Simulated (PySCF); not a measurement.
## Atomic calculation, with input and output: Sb²⁺

- system: Sb²⁺, configuration 1s2 2s2 2p6 3s2 3p6 3d10 4s2 4p6 4d10 5s2 6s1, multiplicity 2.
- method: unrestricted LDA, aug-cc-pwCVTZ-PP with ECP28, scalar-relativistic core potential (PySCF)

**Input**
```python
from pyscf import gto, scf, dft, mp, cc
import basis_set_exchange as bse
txt = bse.get_basis("aug-cc-pwCVTZ-PP", elements=["Sb"], fmt="nwchem", header=False)
cut = txt.index("\nECP")
mol = gto.M(atom="Sb 0 0 0", charge=2, spin=1, symmetry="D2h",
            basis=gto.basis.parse(txt[:cut]),
            ecp={"Sb": gto.basis.parse_ecp(txt[cut:])})
mf = dft.UKS(mol, xc="LDA,VWN")
mf.irrep_nelec = {'Ag': (5, 4), 'B1g': (1, 1), 'B2g': (1, 1), 'B3g': (1, 1), 'B1u': (1, 1), 'B2u': (1, 1), 'B3u': (1, 1)}
mf.kernel()
```

The script is an equivalent of what the driver set up; the driver started from orbitals of its own, so the log can be shorter than this script's would be, and it computed the properties (radii, ⟨L²⟩, response) afterwards. It held the occupations shell by shell, which the script's counts by irreducible representation don't always enforce.

The run was one of a batch that the task file lists, launched with:
```bash
OMP_NUM_THREADS=1 python <driver script> TASK.json OUT
```

**Log (extracts)**
```
damping factor = 0
level_shift factor = 0
DIIS = <class 'pyscf.scf.diis.CDIIS'>
diis_start_cycle = 1
diis_space = 10
diis_damp = 0
SCF conv_tol = 1e-09
SCF conv_tol_grad = None
number electrons alpha = 11  beta = 10
XC functionals = LDA,VWN
    P. A. M. Dirac.,  Math. Proc. Cambridge Philos. Soc. 26, 376 (1930)
    F. Bloch.,  Z. Phys. 57, 545 (1929)
    S. H. Vosko, L. Wilk, and M. Nusair.,  Can. J. Phys. 58, 1200 (1980)
cycle= 1 E= -238.491770111211  delta_E= -0.012  |g|= 0.107  |ddm|= 1.16
cycle= 2 E= -238.49209769543  delta_E= -0.000328  |g|= 0.0961  |ddm|= 0.254
cycle= 3 E= -238.493384145879  delta_E= -0.00129  |g|= 0.000171  |ddm|= 0.148
cycle= 4 E= -238.493384161814  delta_E= -1.59e-08  |g|= 6.87e-05  |ddm|= 0.00283
cycle= 5 E= -238.493384162853  delta_E= -1.04e-09  |g|= 7.79e-07  |ddm|= 0.000467
cycle= 6 E= -238.493384162854  delta_E= -1.59e-12  |g|= 1.88e-08  |ddm|= 7.66e-05
converged SCF energy = -238.493384162854  <S^2> = 0.75000927  2S+1 = 2.0000093
```

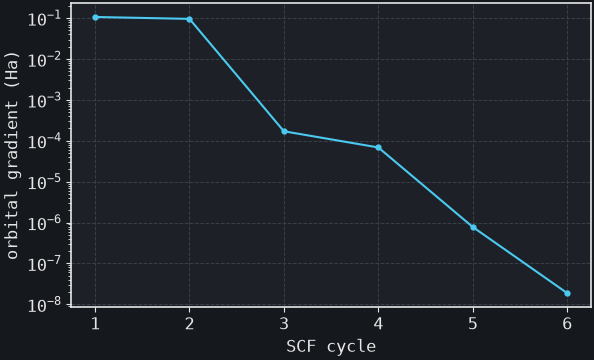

Fig. 1: Convergence: orbital gradient against the SCF cycle. The residual falls at every step. It goes from 0.11 to 1.9×10⁻⁸ in 6 steps.

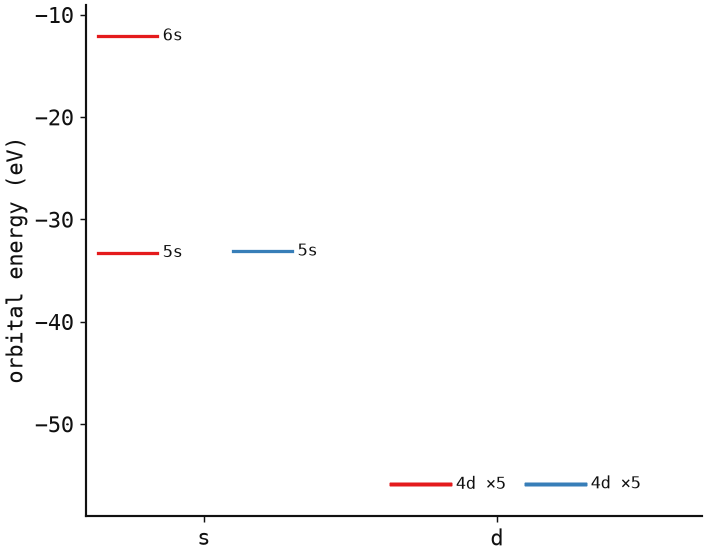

Fig. 2: Orbital energies of the mean field, from the top down to −55.9 eV, by angular momentum, α spin at the left of each column and β at the right; ×n counts the orbitals under one label. Empty levels that the record names by l alone aren't drawn. The highest filled orbital is 6s α at −12.1 eV, the lowest empty one p α at −23.3 eV.

**Summary**

| quantity | value |
| --- | --- |
| outcome | converged |
| total energy (valence electrons, under a core potential) | −238.493384 hartree |
| ⟨S²⟩ | 0.750 |
| SCF iterations | 6 |
| hardware | 1 CPU thread, shared host |
| CPU time | 0.68 s (integrals apart) |

**Notes**

The driver held the occupations shell by shell, and empty p levels lie below the filled 6s. This is not the ground configuration of the species.
